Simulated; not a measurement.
Consider Nb$_{2}$B$_{4}$Pt.

Input

```
crystal:
  lattice:
    - [3.056384047, 0.0, 0.0]
    - [-1.5281920235, 2.6469062284, 0.0]
    - [0.0, 0.0, 8.8925255635]
  atoms:
    - { symbol: Nb, position: [0.0, 0.0, 0.1799951163] }
    - { symbol: Nb, position: [0.0, 0.0, 0.8200048837] }
    - { symbol: B, position: [0.3333333333, 0.6666666667, 0.3551972431] }
    - { symbol: B, position: [0.6666666667, 0.3333333333, 0.6448027569] }
    - { symbol: B, position: [0.6666666667, 0.3333333333, 0.0030094657] }
    - { symbol: B, position: [0.3333333333, 0.6666666667, 0.9969905343] }
    - { symbol: Pt, position: [0.0, 0.0, 0.5] }
basis:
  ecutwfc: 420
kpoints:
  mp_grid: { grid: [12, 12, 4] }
hamiltonian:
  xc: pbe
scf:
  occupations: { method: gaussian, width: 0.1 }
output:
  forces: true
  stress: true
  eigenvalues: true
  write_density: true
  write_potential: true
  elf: true
  volumetric_format: npy
relax:
  adjacent_minimum: "off"
  f_tol: 0.01
  max_steps: 30
  cell: { stress_tol: 0.1, fix: [volume] }
```

Run with:

```sh
dft run input.yaml --threads 1 --pin off --max-ram 2560MiB --backend cpu --events-out ev --progress --plain --runs-dir out
```

Below, planes, directions and counts refer to the conventional cell (a = 3.05 Å, b = 3.05 Å, c = 8.91 Å, α = 90.00°, β = 90.00°, γ = 120.00°).

The fields are those of the relaxed geometry.

Space group P-3m1; a cell that goes back to a database of computed crystals (as listed there, or changed since), not necessarily the ambient phase; a generated structure, not necessarily the stable one; changed on purpose from its base cell (volume × 0.94, shape and atoms relaxed); computed pressure about 18 GPa in this cell.

Computed with DFT PBE, scalar-relativistic, plane waves, PAW.

### What can the converged valence pseudo-density and electron localisation function tell about the bonding?

B–B (1.76 Å): the density is about 0.78 e/Å³ at the midpoint; the ELF peaks at about 0.80 between the atoms.
B–Pt (2.19 Å): ρ is about 0.73 e/Å³ halfway, with its minimum of 0.62 e/Å³ about 0.9 Å from B; the ELF peaks at about 0.70 in the valence shell of B, 0.7 Å from its nucleus, and is about 0.35 at the midpoint.
Nb–B (2.35 Å): the density is about 0.46 e/Å³ at the midpoint; the ELF peaks at about 0.75 in the valence shell of B, 0.7 Å from its nucleus, and is about 0.25 at the midpoint.
Nb–B (2.40 Å): ρ at the midpoint is about 0.42 e/Å³; the ELF peaks at about 0.60 in the valence shell of B, 0.8 Å from its nucleus, and is about 0.20 at the midpoint.

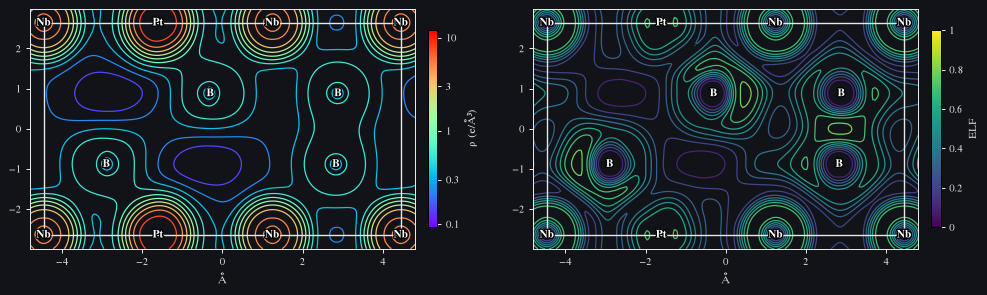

Computed valence pseudo-density and electron localisation function on the (110) plane of the conventional cell, in this order. 

Time and hardware: the PBE fixed-volume relaxation behind this (7 atoms in its input) needed 51 s on one thread of Arm Neoverse V1, with a peak memory of 0.45 GiB. The host was shared, so the time is rough. The program was a development build.
